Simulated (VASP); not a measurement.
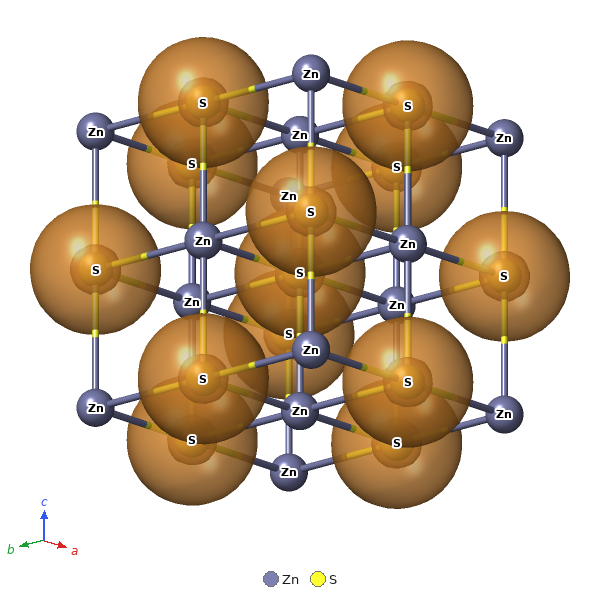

Figure. ZnS. Isosurface of the electron localisation function at 0.7 (orange), seen at an oblique angle. Core shells and regions of very low density are left out. Sticks mark near contacts.

Space group Fm-3m; a generated structure, not necessarily the stable one; computed pressure about 2 GPa in this cell.

These are results of VASP Kohn-Sham DFT of a periodic cell, PBE, VASP PAW PBE potentials, recommended (VASP 6.6.1), not measurements.

Core electrons are frozen (PAW), and the valence fields are smoothed inside the atomic spheres.

### Describe the localisation domains.

At this value the surface marks out four regions wrapped around S (the valence shell of each), counted in one cell of 8 atoms. Any copies at cell faces, edges or corners count once. Profiles from the grid: Zn–S (2.53 Å): the ELF peaks at about 0.85 in the valence shell of S, 0.8 Å from its nucleus, and drops to about 0.20 between the two atoms.

The PBE single point behind this (2 atoms in its input) took 8 s on one MPI rank of Intel Xeon 6975P-C (Granite Rapids). Launch command: `mpirun -np 1 vasp_std > vasp.out`. The host was shared with other jobs.
